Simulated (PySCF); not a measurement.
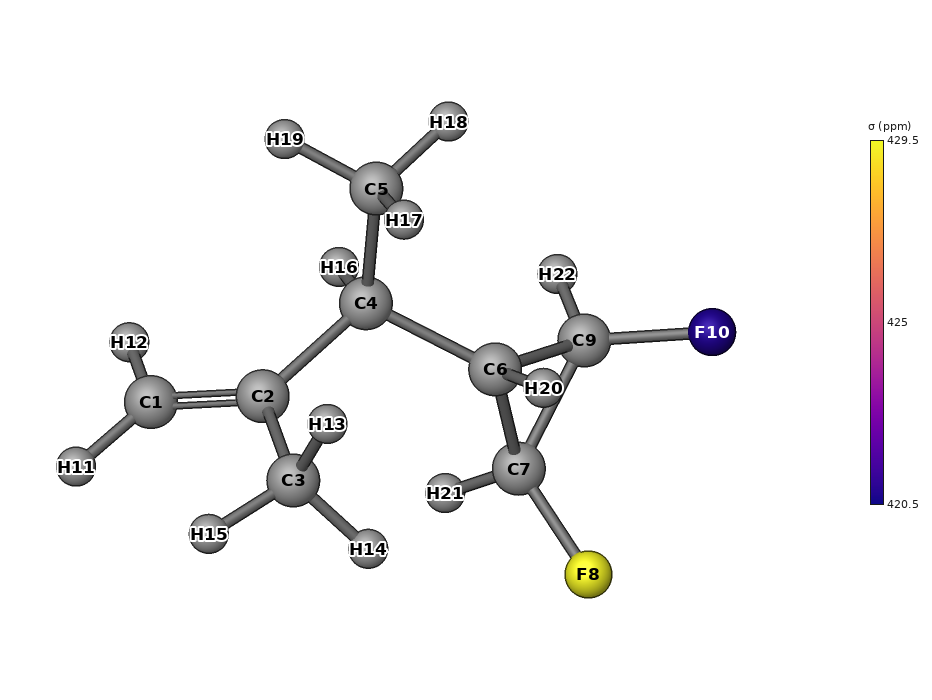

Atoms are coloured by their isotropic NMR shieldings (F only, the others grey). The geometry was computed by an optimisation with GFN2-xTB. No frequency run is at hand to confirm it as a minimum. Method: GIAO PBE0/pcSseg-1 NMR shielding, non-relativistic, gas phase (PySCF 2.14.0).

Give the isotropic NMR shieldings of the F atoms atom by atom.

```tsv
atom	σ (ppm)
F8	429.3
F10	420.8
```

Run time: the PBE0/pcSseg-1 NMR shielding run behind this (22 atoms in its input) took 1.7 min on one thread of Arm Neoverse N1, with a peak memory of 1 GiB. The host was shared, so the time is rough.
